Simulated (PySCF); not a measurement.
**C$_{4}$H$_{8}$O$_{2}$Si: density, localisation and related maps**

```xyz
15

C    -2.5664   -0.1891   -0.2818
C    -1.7575   -0.9294    0.4533
O    -0.4104   -0.9193    0.4134
Si    0.6846   -0.0492   -0.4327
C     2.3361   -0.6280    0.2874
C     0.4103    1.8199   -0.0481
O     0.7665    2.7385   -0.7416
H    -2.1860    0.5117   -1.0048
H    -3.6316   -0.2685   -0.1779
H    -2.1273   -1.6387    1.1846
H     0.5629   -0.2420   -1.8778
H     2.3446   -0.5733    1.3728
H     3.1513   -0.0164   -0.0838
H     2.5393   -1.6573    0.0079
H    -0.1207    2.0490    0.9071
```

Geometry: GFN2-xTB.

The calculation used PBE0/pcSseg-1, SCF density, gas phase, non-relativistic in PySCF 2.14.0.

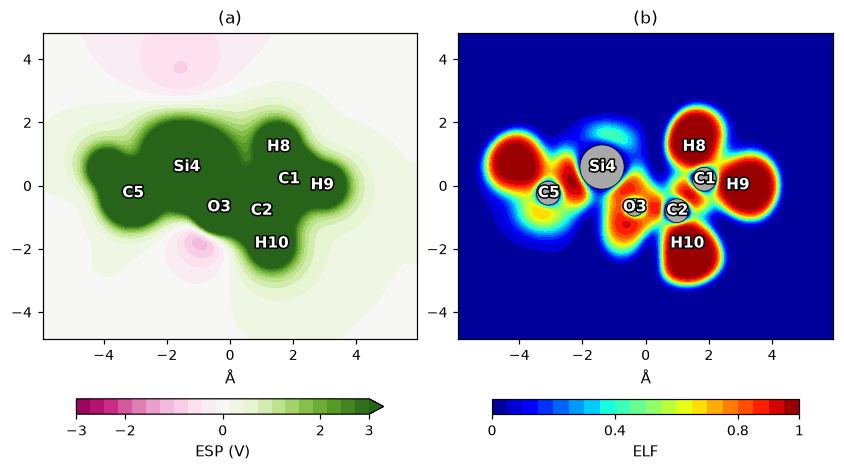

Figure 1. (a) molecular electrostatic potential; (b) electron localisation function on the plane of atoms C1, C2 and O3. Grey discs cover the atomic cores in the ELF map.

### Describe what can be read from this map.

The section cuts through C, O, Si and H sites. C–C (1.32 Å): the ELF peaks at about 0.90 between the atoms (a short, multiple covalent bond). Si–O (1.63 Å): the ELF peaks at about 0.85 between the atoms: a shared but strongly polarised pair. C–Si (1.89 Å): the ELF peaks at about 0.95 between the atoms: a shared electron pair. C–H (1.07 Å): the ELF climbs to about 1 towards the hydrogen, as it does in any bond to H: a covalent bond by its length. C–O (1.35 Å): the ELF peaks at about 0.90 between the atoms: a polar covalent bond. The ELF also peaks beside O3, away from the bonds: lone-pair regions. In this plane, outside the dense part of the molecule, the potential is most negative (−1.2 V) near O3.

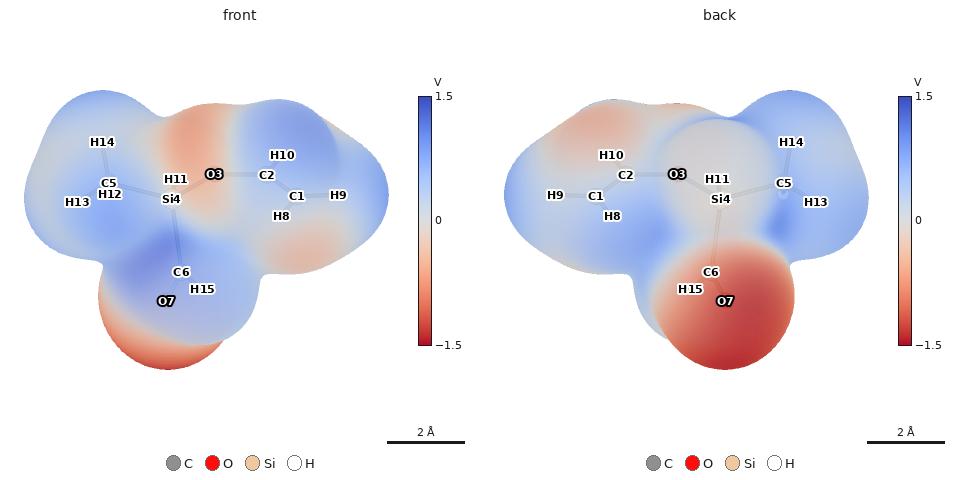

Figure 2. The electrostatic potential painted on the density surface at 0.001 e/bohr³, seen from the front and from behind; red is negative and blue positive.

### Describe the electrostatic potential map.

The most negative region (about −1.4 V) lies over O7, the most positive (about +1.0 V) over Si4 and C6. O7 is a likely acceptor of a hydrogen bond.

### What dipole moment does the calculation give?

Its dipole moment is 2.28 D.

The PBE0/pcSseg-1 NMR shielding run behind this (15 atoms in its input) took 50 s of wall time on one thread of Arm Neoverse N1, with a peak memory of 0.74 GiB. The host was shared with other jobs.
